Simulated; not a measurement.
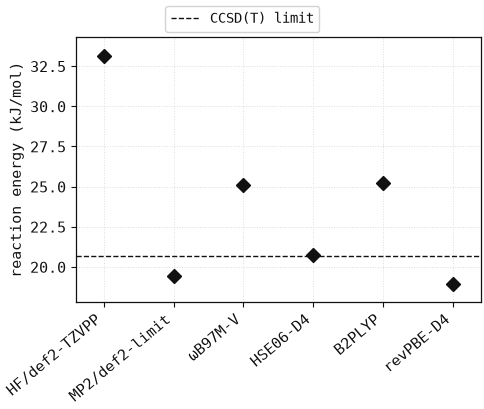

Electronic reaction energy of GeH₃S₃Cl ([SH][Ge]([SH])([SH])[Cl]) + H₂S (S) → GeH₄S₄ ([SH][Ge]([SH])([SH])[SH]) + HCl (Cl) (SMILES in brackets) at several levels (functionals in def2-TZVPP unless a basis is named), isolated molecules at PBE0-D4 triple-zeta geometries, minima by their frequencies, no zero-point or thermal terms. The line is frozen-core CCSD(T) at the basis limit (MP2 extrapolated from triple and quadruple zeta, plus CCSD(T) less MP2 in a smaller set). B2PLYP holds a correlation term that converges slowly with the basis, so part of the distance to the limit is basis error. No dispersion term is added to B2PLYP.

Q: Which level comes closest to the line (CCSD(T) limit), and which misses most?

A: Closest HSE06-D4 (20.8 kJ/mol), against 20.7 kJ/mol; farthest HF/def2-TZVPP (33.2 kJ/mol).

Q: Give the values.

A:
| level | kJ/mol | less CCSD(T) limit |
| --- | --- | --- |
| HF/def2-TZVPP | 33.2 | 12.5 |
| MP2/def2-limit | 19.4 | −1.3 |
| ωB97M-V | 25.1 | 4.4 |
| HSE06-D4 | 20.8 | 0.1 |
| B2PLYP | 25.2 | 4.5 |
| revPBE-D4 | 18.9 | −1.8 |
| CCSD(T) limit | 20.7 | 0.0 |

Known limits of this run: no scalar relativity up to krypton; outer-core shells are correlated without core-valence functions, which makes the correlated values less sure.
